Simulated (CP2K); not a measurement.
# NEXAFS of carbonyl fluoride from linear-response TDDFT

Where do the core excitations of carbonyl fluoride lie (C K and F K edges), and which settings decide that?

Calculated with CP2K 2026.2; linear-response TDDFT with core-valence separation, all-electron GAPW.

## 1. Starting point

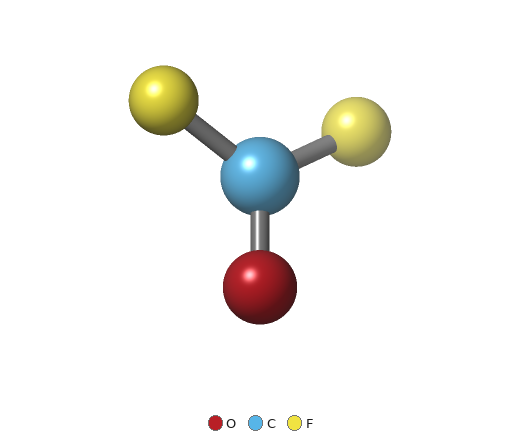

The cell as given, tilted (oxygen red, carbon blue, fluorine yellow).

Bond lengths: O1–C2 1.220 Å, C2–F3 1.336 Å, C2–F4 1.336 Å. Angles: O1–C2–F3 119.9°, O1–C2–F4 119.9°, F3–C2–F4 120.2°.

## 2. Geometry

The start structure is a rough guess, built from the bonding pattern.

Input file run.inp:

```
&GLOBAL
  PROJECT mol
  RUN_TYPE GEO_OPT
  PRINT_LEVEL LOW
  PREFERRED_DIAG_LIBRARY SCALAPACK
&END GLOBAL
&MOTION
  &GEO_OPT
    OPTIMIZER BFGS
    MAX_ITER 60
    MAX_FORCE 6.0E-4
    MAX_DR 6.0E-3
    RMS_DR 3.0E-3
  &END GEO_OPT
&END MOTION
&FORCE_EVAL
  &DFT
    BASIS_SET_FILE_NAME BASIS_MOLOPT_UZH
    POTENTIAL_FILE_NAME POTENTIAL_UZH
    CHARGE 0
    &MGRID
      CUTOFF 320
      REL_CUTOFF 40
    &END MGRID
    &SCF
      EPS_SCF 1.0E-6
      MAX_SCF 60
    &END SCF
    &XC
      &XC_FUNCTIONAL PBE
      &END XC_FUNCTIONAL
    &END XC
  &END DFT
  &SUBSYS
    &CELL
      ABC 10 10 10
      PERIODIC XYZ
    &END CELL
    &TOPOLOGY
      &CENTER_COORDINATES
      &END CENTER_COORDINATES
    &END TOPOLOGY
    &COORD
      O    -0.152500    1.225500   -0.178200
      C    -0.003400    0.027300   -0.004000
      F     1.108700   -0.574500   -0.434100
      F    -0.952800   -0.678300    0.616300
    &END COORD
    &KIND O
      BASIS_SET TZV2P-MOLOPT-PBE-GTH-q6
      POTENTIAL GTH-PBE-q6
    &END KIND
    &KIND C
      BASIS_SET TZV2P-MOLOPT-PBE-GTH-q4
      POTENTIAL GTH-PBE-q4
    &END KIND
    &KIND F
      BASIS_SET TZV2P-MOLOPT-PBE-GTH-q7
      POTENTIAL GTH-PBE-q7
    &END KIND
  &END SUBSYS
&END FORCE_EVAL
```

On the command line:

```sh
OMP_NUM_THREADS=2 cp2k.psmp -i run.inp -o run.out
```

Numbers of over 12 decimals in the logs are rounded to 6 here.

Log:

```text
 [... set-up and first SCF ...]
    14 DIIS/Diag.  0.73E-06    0.3     0.00000031       -70.1899933739 -2.67E-11
  *** SCF run converged in    14 steps ***
  Electronic density on regular grids:        -23.9999992343        0.0000007657
  Core density on regular grids:               23.9999999994       -0.0000000006
  Total charge density on r-space grids:        0.0000007651
  Total charge density g-space grids:           0.0000007651
  Overlap energy of the core charge distribution:               3.58486e-07
[...]
Total charge density on r-space grids:        0.0000016974
  Total charge density g-space grids:           0.0000016974
  Overlap energy of the core charge distribution:               8.44433e-07
  Self energy of the core charge distribution:               -183.579943
  Core Hamiltonian energy:                                     52.094241
  Hartree energy:                                              75.778269
  Exchange-correlation energy:                                -14.493618
  Total energy:                                               -70.201050
 ENERGY| Total FORCE_EVAL ( QS ) energy [hartree]            -70.201050
```

The job ended after 83 s (2 threads of Arm Neoverse V1, shared host; peak memory 0.59 GiB; 2.6 min of CPU time).

The optimisation converged. Bond lengths (Å): O1–C2 1.187, C2–F3 1.342, C2–F4 1.342.

## 3. C K edge, PBEh(45%), aug-cc-pVTZ

One atom of each bonding pattern is excited: C2 (bonded to 2 F and O).

Input file run.inp:

```
&GLOBAL
  PROJECT mol
  RUN_TYPE ENERGY
  PRINT_LEVEL LOW
  PREFERRED_DIAG_LIBRARY SCALAPACK
&END GLOBAL
&FORCE_EVAL
  &DFT
    BASIS_SET_FILE_NAME EMSL_BASIS_SETS
    POTENTIAL_FILE_NAME POTENTIAL
    AUTO_BASIS RI_XAS MEDIUM
    CHARGE 0
    &MGRID
      CUTOFF 300
      REL_CUTOFF 50
      NGRIDS 5
    &END MGRID
    &QS
      METHOD GAPW
    &END QS
    &POISSON
      PERIODIC NONE
      PSOLVER WAVELET
    &END POISSON
    &SCF
      SCF_GUESS ATOMIC
      EPS_SCF 1.0E-07
      MAX_SCF 60
    &END SCF
    &XC
      &XC_FUNCTIONAL
        &HYB_GGA_XC_PBEH
          _BETA 0.45
        &END HYB_GGA_XC_PBEH
      &END XC_FUNCTIONAL
      &HF
        FRACTION 0.45
        &MEMORY
          MAX_MEMORY 3000
        &END MEMORY
      &END HF
    &END XC
    &XAS_TDP
      &DONOR_STATES
        DEFINE_EXCITED BY_INDEX
        ATOM_LIST 2
        STATE_TYPES 1s
        N_SEARCH 4
        LOCALIZE
      &END DONOR_STATES
      TAMM_DANCOFF T
      N_EXCITED 30
      GRID C 150 200
      &KERNEL
        RI_REGION 3
        &XC_FUNCTIONAL
          &HYB_GGA_XC_PBEH
            _BETA 0.45
          &END HYB_GGA_XC_PBEH
        &END XC_FUNCTIONAL
        &EXACT_EXCHANGE
          FRACTION 0.45
        &END EXACT_EXCHANGE
      &END KERNEL
    &END XAS_TDP
    &LOCALIZE
    &END LOCALIZE
  &END DFT
  &SUBSYS
    &CELL
      ABC 10 10 10
      PERIODIC NONE
    &END CELL
    &TOPOLOGY
      &CENTER_COORDINATES
      &END CENTER_COORDINATES
    &END TOPOLOGY
    &COORD
      O    -0.190915    1.256660   -0.198002
      C    -0.014126    0.097342   -0.015525
      F     1.046076   -0.618361   -0.422345
      F    -0.841036   -0.735641    0.635873
    &END COORD
    &KIND O
      BASIS_SET aug-cc-pVTZ
      POTENTIAL ALL
    &END KIND
    &KIND C
      BASIS_SET aug-cc-pVTZ
      POTENTIAL ALL
    &END KIND
    &KIND F
      BASIS_SET aug-cc-pVTZ
      POTENTIAL ALL
    &END KIND
  &END SUBSYS
&END FORCE_EVAL
```

Log:

```text
[banner, memory and clock lines left out]
 [... set-up lines ...]
 [... banner ...]
 TOTAL NUMBERS AND MAXIMUM NUMBERS
  Total number of            - Atomic kinds:                                   3
                             - Atoms:                                          4
                             - Shell sets:                                    52
                             - Shells:                                        56
                             - Primitive Cartesian functions:                 88
                             - Cartesian basis functions:                    220
                             - Spherical basis functions:                    184
  Maximum angular momentum of the orbital basis functions:                     3
 SCF PARAMETERS         Density guess:                                    ATOMIC
                        max_scf:                                              60
                        max_scf_history:                                       0
                        max_diis:                                              4
                        eps_scf:                                        1.00E-07
                        eps_scf_history:                                0.00E+00
                        eps_diis:                                       1.00E-01
                        eps_eigval:                                     1.00E-05
                        level_shift [a.u.]:                             0.000000
                        Mixing method:                           DIRECT_P_MIXING
                        No outer SCF
 Extrapolation method: initial_guess
 Number of electrons:                                                         32
 Number of occupied orbitals:                                                 16
 Number of molecular orbitals:                                                16
 Number of orbital functions:                                                184
 Number of independent orbital functions:                                    184
 SCF WAVEFUNCTION OPTIMIZATION
  Step     Update method      Time    Convergence         Total energy    Change
     1 P_Mix/Diag. 0.40E+00   14.4     0.29705080      -313.4453293563 -3.13E+02
     2 P_Mix/Diag. 0.40E+00    1.6     0.16284761      -313.1175061697  3.28E-01
     3 P_Mix/Diag. 0.40E+00    1.6     0.10274610      -312.9712250387  1.46E-01
     4 P_Mix/Diag. 0.40E+00    1.5     0.06518544      -312.9029787722  6.82E-02
     5 DIIS/Diag.  0.84E-02    1.5     0.04412940      -312.8693080290  3.37E-02
     6 DIIS/Diag.  0.52E-02    1.5     0.00063380      -312.8296807670  3.96E-02
     7 DIIS/Diag.  0.63E-02    1.5     0.00014001      -312.8296563398  2.44E-05
     8 DIIS/Diag.  0.64E-02    1.5     0.00554110      -312.8296609964 -4.66E-06
     9 DIIS/Diag.  0.23E-02    1.5     0.00116442      -312.8297424895 -8.15E-05
    10 DIIS/Diag.  0.40E-03    1.5     0.00009422      -312.8297518827 -9.39E-06
    11 DIIS/Diag.  0.36E-03    1.5     0.00004423      -312.8297518930 -1.03E-08
    12 DIIS/Diag.  0.60E-04    1.5     0.00000708      -312.8297519434 -5.03E-08
    13 DIIS/Diag.  0.23E-04    1.5     0.00000333      -312.8297519446 -1.20E-09
    14 DIIS/Diag.  0.64E-05    1.5     0.00000083      -312.8297519448 -2.86E-10
    15 DIIS/Diag.  0.13E-05    1.5     0.00000034      -312.8297519449 -1.86E-11
    16 DIIS/Diag.  0.86E-06    1.5     0.00000015      -312.8297519449 -1.88E-12
    17 DIIS/Diag.  0.34E-06    1.6     0.00000004      -312.8297519449  6.82E-13
  *** SCF run converged in    17 steps ***
  Electronic density on regular grids:        -23.8402972654        8.1597027346
  Core density on regular grids:               32.0000000000        0.0000000000
  Hard and soft densities (Lebedev):         -145.0877403690     -136.9280377817
  Total Rho_soft + Rho1_hard - Rho1_soft      -31.9999998528
  Total charge density (r-space):               0.0000001472
  Total Rho_soft + Rho0_soft (g-space):        -0.0000001121
  Overlap energy of the core charge distribution:               3.4152e-06
  Self energy of the core charge distribution:               -311.149646
  Core Hamiltonian energy:                                    -23.408723
  Hartree energy:                                              49.212750
  Exchange-correlation energy:                                 -8.226768
  Hartree-Fock Exchange energy:                               -15.057504
  GAPW| Exc from hard and soft atomic rho1:                   -11.287010
  GAPW| local Eh = 1 center integrals:                          7.087147
  Total energy:                                              -312.829752
  !===========================================================================!
  !                              XAS TDP                                      !
  !    Starting TDDFPT driven X-rays absorption spectroscopy calculations     !
  !===========================================================================!
  # Create and initialize the XAS_TDP environment
 LOCALIZE| The spread relative to a set of orbitals is computed
 LOCALIZE| Orbitals to be localized: Those with index between          1 and        4
 LOCALIZE| Spread defined by the Berry phase operator
 LOCALIZE| Optimal unitary transformation generated by Jacobi algorithm
  XAS_TDP| Reference calculation: Restricted Closed-Shell Kohn-Sham
  XAS_TDP| Tamm-Dancoff Approximation (TDA): On
  XAS_TDP| Transition Dipole Representation: VELOCITY
  XAS_TDP| EPS_PGF_XAS: 1.0E-05 (= EPS_PGF_ORB)
  XAS_TDP| EPS_FILTER: 1.0E-10
  XAS_TDP| Radial Grid(s) Info: Kind,  na,  nr
                                   C, 150, 200
  XAS_TDP| RI Region's Radius:  3.00 Ang
  XAS_TDP| XC Kernel Functional(s) used for the kernel:
 [... set-up lines ...]
  XAS_TDP| Exact Exchange Kernel: Yes
  EXACT_EXCHANGE| Scale: 0.450
  EXACT_EXCHANGE| Potential : Coulomb
  EXACT_EXCHANGE| EPS_SCREENING: 1.0E-08
  XAS_TDP| Overlap matrix occupation:  1.00
  # Localizing core orbitals for better identification
    Spread Functional     sum_in -w_i ln(|z_in|^2)    sum_in w_i(1-|z_in|^2)
                          sum_in w_i(1-|z_in|^2)/n
    Initial Spread (Berry) :                 0.2496126309        0.2492922509
                                             0.0623230627
    Localization by iterative Jacobi rotation
    Localization  for spin   1 converged in      1 iterations
    Spread Functional     sum_in -w_i ln(|z_in|^2)    sum_in w_i(1-|z_in|^2)
                          sum_in w_i(1-|z_in|^2)/n
    Total Spread (Berry) :                   0.2356449469        0.2353494059
                                             0.0588373515
  # Diagonalize localized MOs wrt the KS matrix in the subspace of each excited
    atom for better donor state identification.
  # Assign the relevant subset of the    4  lowest energy MOs to excited atoms
                    Associated    Associated        Distance to   MO spread (Ang^2)
  Spin  MO index    atom index     atom kind    MO center (Ang)   -w_i ln(|z_ij|^2)
     1         4             2             C          1.344E-04           2.756E-02
  # Integrating the xc kernel on the atomic grids ...
      Excited atom, natoms in RI_REGION:
                 2                    4
  # Computing the RI 3-center Coulomb integrals ...
  # Computing the RI 3-center Exchange integrals for batch    1(/   1) of 1 atoms of kind: C
  # Start of calculations for donor state of type 1s for atom   2 of kind C
    The following localized MO(s) have been associated with the donor state(s)
    based on the overlap with the components of a minimal STO basis:
                                             Spin   MO index     overlap(sum)
                                                1          4          1.00492
    The next best overlap for spin 1 is 0.00000 for MO with index    1
    Mulliken population analysis retricted to the associated MO(s) yields:
                                                  Spin  MO index     charge
                                                     1         4      1.006
    Calculations done:
    First singlet XAS excitation energy (eV):                285.627620
  !===========================================================================!
  !     End of TDDFPT driven X-rays absorption spectroscopy calculations      !
  !===========================================================================!
 ENERGY| Total FORCE_EVAL ( QS ) energy [hartree]           -312.829752
```

It took 46 s on 2 threads; peak memory 1.8 GiB; 81 s of CPU time.

184 basis functions. The leading line of an atom is its first one with 35 % of the strongest within 2.5 eV of its lowest line over the strength cut. The first lines with a strength over 0.0015, states within 0.01 eV together:

```
                    atom  energy (eV)  states  strength, one atom
C2 (bonded to 2 F and O)       285.63       1              0.0901
                               289.54       1              0.0154
                               292.17       1              0.0966
                               292.74       2              0.0139
                               293.12       2              0.0089
                               295.29       1              0.0061
                               295.58       1              0.0072
```

On this uncorrected scale the thresholds (GW2X ionisation energy less its shift, from the run below) lie at C2 293.5 eV; lines above them are discretised continuum.

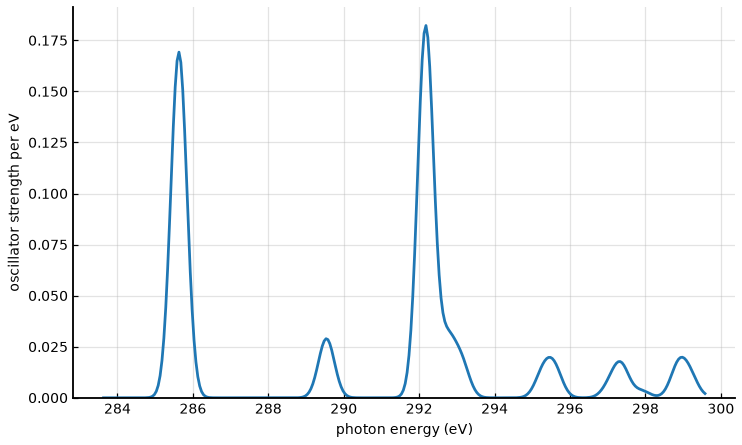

The C K spectrum of all atoms, Gaussian full width 0.5 eV.

## 4. GW2X correction, C K edge

Changed: GW2X switched on. The orbitals of the earlier run with this functional and basis are copied in, so most of the SCF is skipped.

run.inp: that of step 3 with these lines changed.

```diff
@@ -25,3 +25,3 @@
     &SCF
-      SCF_GUESS ATOMIC
+      SCF_GUESS RESTART
       EPS_SCF 1.0E-07
@@ -64,2 +64,4 @@
       &END KERNEL
+      &GW2X
+      &END GW2X
     &END XAS_TDP
```

Log:

```text
 [... SCF ...]
 Total energy:                                              -312.829752
 [...]
  # Start of calculations for donor state of type 1s for atom   2 of kind C
    The following localized MO(s) have been associated with the donor state(s)
    based on the overlap with the components of a minimal STO basis:
                                             Spin   MO index     overlap(sum)
                                                1          4          1.00492
    The next best overlap for spin 1 is 0.00000 for MO with index    1
    Mulliken population analysis retricted to the associated MO(s) yields:
                                                  Spin  MO index     charge
                                                     1         4      1.006
    - GW2X correction for donor MO with spin  1 and MO index    4:
                             iteration                convergence (eV)
                                     1                        1.341469
                                     2                        9.574307
                                     3                        1.705418
                                     4                        0.024325
                                     5                        0.000026
      Final GW2X shift for this donor MO (eV):   6.412321
    Calculations done:
    First singlet XAS excitation energy (eV):                292.039944
    Ionization potentials for XPS (GW2X):                    299.875465
  !===========================================================================!
  !     End of TDDFPT driven X-rays absorption spectroscopy calculations      !
  !===========================================================================!
 ENERGY| Total FORCE_EVAL ( QS ) energy [hartree]           -311.719591
```

Elapsed: 23 s, on 2 threads; peak memory 2 GiB; 39 s of CPU time.

The closing ENERGY line (-311.720 Ha) differs from the SCF total energy (-312.830 Ha); it is printed after the GW2X step and isn't used here.

Against PBEh(45%) in aug-cc-pVTZ, the leading line moves by +6.41 eV, to 292.04 eV.

```
atom  GW2X shift (eV)  core ionisation energy (eV)  leading line (eV)  term value (eV)
  C2             6.41                       299.88             292.04             7.84
```

## 5. F K edge, PBEh(45%), aug-cc-pVTZ

One atom of each bonding pattern is excited: F3 (bonded to C), counted 2 times.

run.inp: that of step 4 with these lines changed.

```diff
@@ -45,3 +45,3 @@
         DEFINE_EXCITED BY_INDEX
-        ATOM_LIST 2
+        ATOM_LIST 3
         STATE_TYPES 1s
@@ -52,3 +52,3 @@
       N_EXCITED 30
-      GRID C 150 200
+      GRID F 150 200
       &KERNEL
@@ -64,4 +64,2 @@
       &END KERNEL
-      &GW2X
-      &END GW2X
     &END XAS_TDP
```

Log:

```text
 [... SCF ...]
 Total energy:                                              -312.829752
 [...]
  # Start of calculations for donor state of type 1s for atom   3 of kind F
    The following localized MO(s) have been associated with the donor state(s)
    based on the overlap with the components of a minimal STO basis:
                                             Spin   MO index     overlap(sum)
                                                1          1          0.99909
    The next best overlap for spin 1 is 0.00000 for MO with index    1
    Mulliken population analysis retricted to the associated MO(s) yields:
                                                  Spin  MO index     charge
                                                     1         1      1.000
    Calculations done:
    First singlet XAS excitation energy (eV):                683.091519
  !===========================================================================!
  !     End of TDDFPT driven X-rays absorption spectroscopy calculations      !
  !===========================================================================!
 ENERGY| Total FORCE_EVAL ( QS ) energy [hartree]           -312.829752
```

Run time: 21 s. Hardware: 2 threads; peak memory 1.8 GiB.

184 basis functions. The leading line of an atom is its first one with 35 % of the strongest within 2.5 eV of its lowest line over the strength cut. The first lines with a strength over 0.0015, states within 0.01 eV together:

```
                     atom  energy (eV)  states  strength, one atom
F3 (bonded to C), 2 alike       683.09       1              0.0137
                                683.73       1              0.0296
                                686.36       1              0.0154
                                687.18       1              0.0040
                                689.39       1              0.0030
                                689.57       1              0.0044
                                690.57       1              0.0104
```

On this uncorrected scale the thresholds (GW2X ionisation energy less its shift, from the run below) lie at F3 687.7 eV; lines above them are discretised continuum.

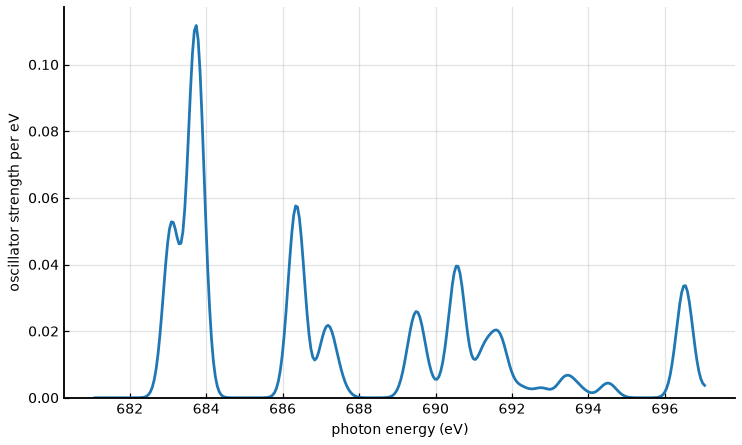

The F K spectrum of all atoms, Gaussian full width 0.5 eV.

[end of part 1 of 3]

[Banner, clock and machine lines of the logs are left out without a mark of their own.]

[Logs are printed without paths, hosts, clocks, repeated set-up lines and the standing remarks that a program may print on its own settings, such as how far it seeks lower states.]

[Hosts, paths, dates, database ids (printed as entryN), source tags and the programs' standing remarks are cut or masked in the printed files.]
